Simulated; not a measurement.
# Layer-resolved density of states of CO/Be(0001)

The density of states of CO/Be(0001), projected onto the atoms of each layer (PBE, 8 × 8 k-points in the plane). Symbols along the top name the layers, the dashed line is the Fermi level. The brightest or darkest 1 % of values share one colour.

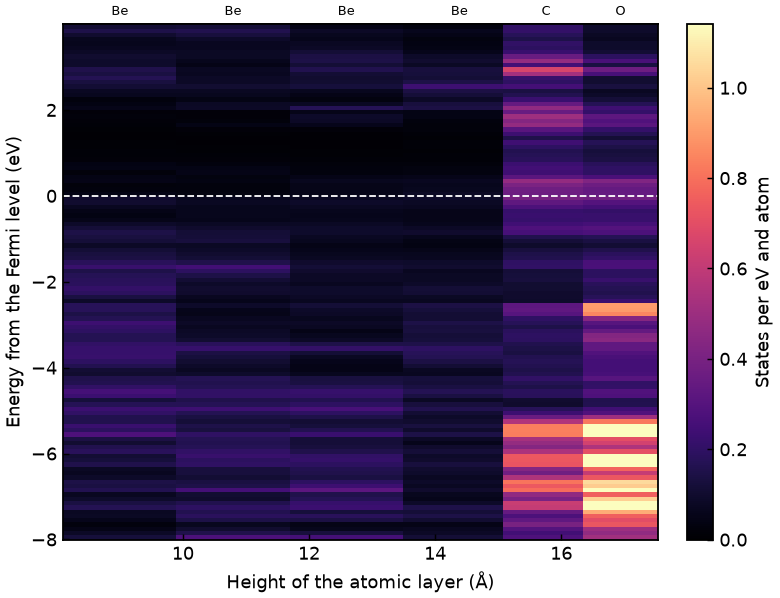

Within 1 eV of the Fermi level the C layer at 15.8 Å has the most states, 0.28 per eV and atom, and the Be layers at 9.0, 10.8, 12.6 and 14.4 Å the fewest, 0.05. There is one CO to 9.1 Å² of surface. CO sits on the upper face alone, in fcc hollows; whether it would rather sit elsewhere isn't told here. The lower face is bare.

Unless a measurement is named, the values are calculated.

The run (relaxation of atoms and DOS, PBE, Be8CO, 20 atoms, k-mesh 8×8×1, cutoff 420 eV) took 6 min on 4 threads of Arm Neoverse N1, shared host.
